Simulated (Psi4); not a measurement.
# HfH4 (SMILES [H][Hf]([H])([H])[H]): a chain of runs

Wanted: a structure relaxation (PBEh-3c/def2-mSVP), then vibrational wavenumbers, then the energy (MP2/def2-TZVPP) of HfH4. 

The results are computed with Psi4 1.11.

**1. The system as given**

HfH4: 5 atoms, total charge 0, spin state singlet. As SMILES, `[H][Hf]([H])([H])[H]`. The shape comes from GFN2-xTB, which is rough for such elements, and wasn't checked as a minimum. The run starts from this shape.

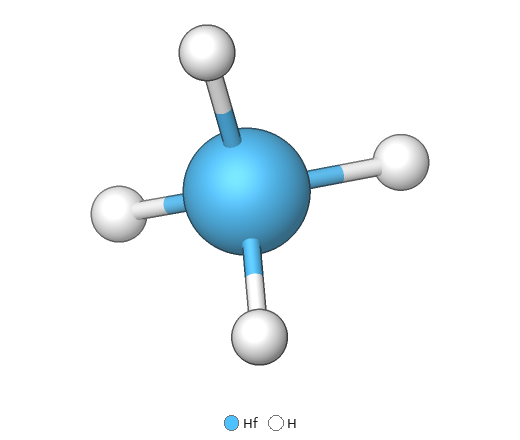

The structure, seen from a chosen angle (hafnium blue, hydrogen white).

**2. A structure relaxation at PBEh-3c/def2-mSVP (density fitting, core potential) (run 1)**

File h4hf.inp:

```
memory 1600 MB

molecule m {
  0 1
  Hf     0.00013228     0.00034015    -0.00026456
  H      0.01970984    -0.03356154     3.52169361
  H      3.31310564     0.01942638    -1.19266285
  H     -1.67429735     2.88253154    -1.13738836
  H     -1.65865041    -2.86875544    -1.19137784
  units bohr
}

set geom_maxiter 60

energy_value, wavefunction = optimize("pbeh-3c", return_wfn=True)
print_variables()
```

Run with:

```console
psi4 -n 1 h4hf.inp h4hf.out
```

h4hf.out:

```text
[...]
    !!!  WARNING: ECP capability is in beta. Please check occupations closely.  !!!
[...]
  Running in c1 symmetry.
[...]
  Nuclear repulsion =   14.673090968919292
[...]
  Multiplicity = 1
[...]
  Nalpha       = 8
  Nbeta        = 8
[...]
    Number of basis functions: 40
[...]
   @DF-RKS iter   1:   -50.24394340227896   -5.46298e-01   3.26570e-03 DIIS/ADIIS
[...]
    !!!  WARNING: ECP capability is in beta. Please check occupations closely.  !!!
[...]
   @DF-RKS iter   7:   -50.26226107872323   -9.66338e-13   2.11186e-09 DIIS
[...]
    Orbital Energies [Eh]
    ---------------------
    Doubly Occupied:
       1A     -2.629035     2A     -1.425290     3A     -1.425287
       4A     -1.425284     5A     -0.399529     6A     -0.345374
       7A     -0.345366     8A     -0.345362
[...]
  @DF-RKS Final Energy:   -50.26226107872323
   => Energetics <=
    Nuclear Repulsion Energy =             14.8550525728757687
    One-Electron Energy =                -110.4402397758818921
    Two-Electron Energy =                  49.7792567332686602
    DFT Exchange-Correlation Energy =      -4.4794602363293210
    Empirical Dispersion Energy =           0.0231296273435668
    VV10 Nonlocal Energy =                  0.0000000000000000
    Total Energy =                        -50.2622610787232276
[...]
  -Total Gradient:
     Atom            X                  Y                   Z
    ------   -----------------  -----------------  -----------------
       1       -0.000001815254     0.000019807989    -0.000003179221
       2       -0.000000023320    -0.000006086012     0.000098907784
       3        0.000092338154    -0.000004482457    -0.000038459757
       4       -0.000046476393     0.000084154456    -0.000026141649
       5       -0.000041775958    -0.000087003244    -0.000025265944
[...]
```

Standard output:

```text
Optimizer: Optimization complete!
```

It took 14 s on 1 thread of Intel Xeon Platinum 8259CL at 2.50GHz (Skylake/Cascade Lake), shared host; peak memory 0.43 GiB.

Steps, from the record of the run:

```tsv
step	energy from the first frame kept (eV)	largest force (eV/Å)
0	0.0000	0.2595
1	-0.0088	0.1399
2	-0.0121	0.0052
```

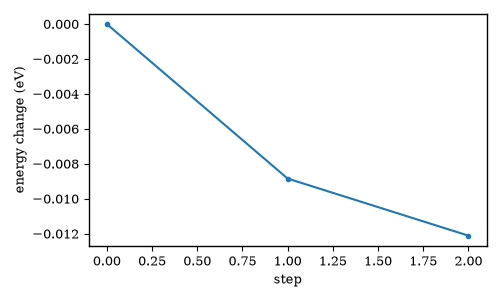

Energy along the run.

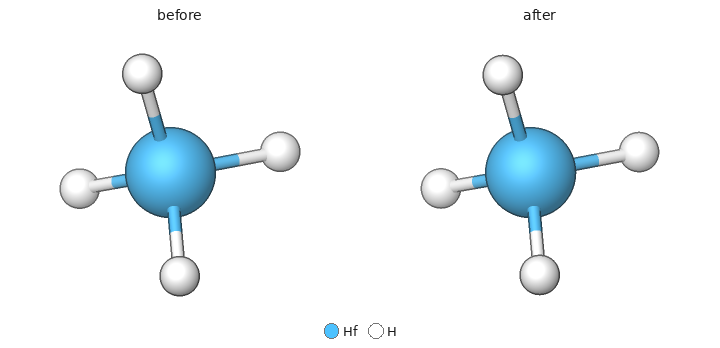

Before and after, at one scale.

After the run. Bond lengths: Hf1–H2 1.841 Å, Hf1–H3 1.841 Å, Hf1–H4 1.841 Å, Hf1–H5 1.841 Å. Angles: H2–Hf1–H3 109.5°, H2–Hf1–H4 109.5°, H2–Hf1–H5 109.5°, H3–Hf1–H4 109.5°, H3–Hf1–H5 109.5°, H4–Hf1–H5 109.5°.

**3. Vibrational wavenumbers at PBEh-3c/def2-mSVP (density fitting, core potential) (run 2)**

File input.inp:

```
memory 1600 MB

molecule {
  0 1
  Hf     0.000068     0.000179    -0.000137
  H      0.010387    -0.017432     1.840523
  H      1.732065     0.010304    -0.623485
  H     -0.875075     1.506587    -0.594546
  H     -0.867077    -1.499400    -0.622841
  units angstrom
}

set {
  reference rks
  t 400.0
  rotational_symmetry_number 12
}

e = frequencies('pbeh-3c')
```

Run with:

```console
psi4 -n 1 input.inp input.out
```

input.out:

```text
[...]
  Running in c1 symmetry.
[...]
  Nuclear repulsion =   14.855054321799473
[...]
  Multiplicity = 1
[...]
  Nalpha       = 8
  Nbeta        = 8
[...]
    Number of basis functions: 40
[...]
   @DF-RKS iter   1:   -50.24448201199688   -5.49398e-01   3.25855e-03 DIIS/ADIIS
[...]
   @DF-RKS iter  10:   -50.26226210640289   -7.24043e-12   6.24404e-09 DIIS
[...]
  @DF-RKS Final Energy:   -50.26226210640289
   => Energetics <=
    Nuclear Repulsion Energy =             14.8549939753250886
    One-Electron Energy =                -110.4401133388697360
    Two-Electron Energy =                  49.7791858612104292
    DFT Exchange-Correlation Energy =      -4.4794582082663599
    Empirical Dispersion Energy =           0.0231296041976831
    VV10 Nonlocal Energy =                  0.0000000000000000
    Total Energy =                        -50.2622621064028934
[...]
  -Total Gradient:
     Atom            X                  Y                   Z
    ------   -----------------  -----------------  -----------------
       1        0.000000792505     0.000206185461    -0.000000678791
       2       -0.000003286417     0.000022949675     0.000103518958
       3        0.000094422994    -0.000030789152    -0.000032508934
       4        0.000000812400    -0.000014782045     0.000025473678
       5       -0.000091249252    -0.000185706263    -0.000088601799
[...]
  ==> Harmonic Vibrational Analysis <==
[...]
  Freq [cm^-1]                 554.8320            573.3714            576.2230
[...]
  IR activ [km/mol]            218.6650            223.8679            223.9994
[...]
  Freq [cm^-1]                 695.1862            703.7492           1683.8638
[...]
  IR activ [km/mol]             1.3928              0.9883             657.3972
[...]
  Freq [cm^-1]                1687.9542           1689.6115           1759.9698
[...]
```

The script printed:

```text
Warning: used thermodynamics relations inappropriate for low-frequency modes: ['554.8320' '573.3714' '576.2230']
```

Wall time 1.7 min (1 thread of Intel Xeon Platinum 8259CL at 2.50GHz (Skylake/Cascade Lake), shared host); peak memory 0.43 GiB.

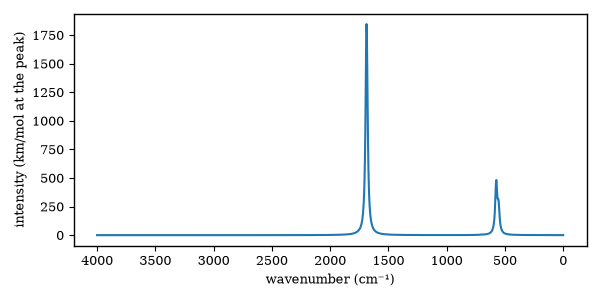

Harmonic infrared spectrum, unscaled, lines broadened by 10 cm⁻¹.

**4. The energy at MP2/def2-TZVPP (density fitting, core potential, density fitting for correlation) (run 3)**

File calc.in:

```
memory 1600 mb

molecule molecule1 {
  0 1
  Hf     0.000068     0.000179    -0.000137
  H      0.010387    -0.017432     1.840523
  H      1.732065     0.010304    -0.623485
  H     -0.875075     1.506587    -0.594546
  H     -0.867077    -1.499400    -0.622841
  units angstrom
}

set {
  basis           def2-TZVPP
  num_frozen_docc 0
}

energy('mp2')
```

Run with:

```console
psi4 -i calc.in -o calc.out -n 1
```

calc.out:

```text
[...]
    !!!  WARNING: ECP capability is in beta. Please check occupations closely.  !!!
[...]
  Running in c1 symmetry.
[...]
  Nuclear repulsion =   14.855054321799473
[...]
  Multiplicity = 1
[...]
  Nalpha       = 8
  Nbeta        = 8
[...]
    Number of basis functions: 112
[...]
   @DF-RHF iter   1:   -49.68697945353449   -6.64790e-01   1.96219e-03 ADIIS/DIIS
[...]
   @DF-RHF iter  11:   -49.73711433044359   -6.33094e-12   2.02086e-09 DIIS
[...]
    Orbital Energies [Eh]
    ---------------------
    Doubly Occupied:
       1A     -2.943899     2A     -1.613147     3A     -1.613144
       4A     -1.613143     5A     -0.487345     6A     -0.432319
       7A     -0.432311     8A     -0.432309
[...]
  @DF-RHF Final Energy:   -49.73711433044359
   => Energetics <=
    Nuclear Repulsion Energy =             14.8550543217994733
    One-Electron Energy =                -110.0491029993419403
    Two-Electron Energy =                  45.4569343470988798
    Total Energy =                        -49.7371143304435890
[...]
 Multipole Moments:
 ------------------------------------------------------------------------------------
     Multipole            Electronic (a.u.)      Nuclear  (a.u.)        Total (a.u.)
 ------------------------------------------------------------------------------------
 L = 1.  Multiply by 2.5417464519 to convert [e a0] to [Debye]
 Dipole X            :         -0.0000721            0.0000483           -0.0000238
 Dipole Y            :          0.0015795           -0.0011327            0.0004467
 Dipole Z            :         -0.0004770            0.0003431           -0.0001339
 Magnitude           :                                                    0.0004670
[...]
```

Wall time 3.6 s (1 thread of Intel Xeon Platinum 8259CL at 2.50GHz (Skylake/Cascade Lake), shared host); peak memory 0.24 GiB.

**5. Results**

| quantity | value |
| --- | --- |
| run 1, PBEh-3c/def2-mSVP: total energy at the end | -50.26226 Eh |
| run 1, PBEh-3c/def2-mSVP: dipole moment | 0.00 D |
| run 1, PBEh-3c/def2-mSVP: HOMO energy | -9.40 eV |
| run 1, PBEh-3c/def2-mSVP: LUMO energy | -1.53 eV |
| run 1, PBEh-3c/def2-mSVP: HOMO–LUMO gap | 7.87 eV |
| run 2, PBEh-3c/def2-mSVP: lowest harmonic wavenumber | 555 cm⁻¹ |
| run 2, PBEh-3c/def2-mSVP: highest harmonic wavenumber | 1760 cm⁻¹ |
| run 2, PBEh-3c/def2-mSVP: zero-point energy | 59.4 kJ/mol |
| run 2, PBEh-3c/def2-mSVP: ideal-gas entropy at 400 K (symmetry number 12 as used) | 61.1 cal/(mol K) |
| run 3, MP2/def2-TZVPP: total energy | -50.06242 Eh |
| run 3, MP2/def2-TZVPP: HOMO energy (Hartree–Fock orbitals) | -11.76 eV |
| run 3, MP2/def2-TZVPP: LUMO energy (Hartree–Fock orbitals) | 1.61 eV |
| run 3, MP2/def2-TZVPP: HOMO–LUMO gap (Hartree–Fock orbitals) | 13.37 eV |
| run 3, MP2/def2-TZVPP: correlation energy | -325.3 mEh |

**Reading.** The optimisation (run 1, PBEh-3c/def2-mSVP) took 3 steps and changed the energy by -0.012 eV. All 9 modes (run 2, PBEh-3c/def2-mSVP) are real, so the shape is a minimum at this level.
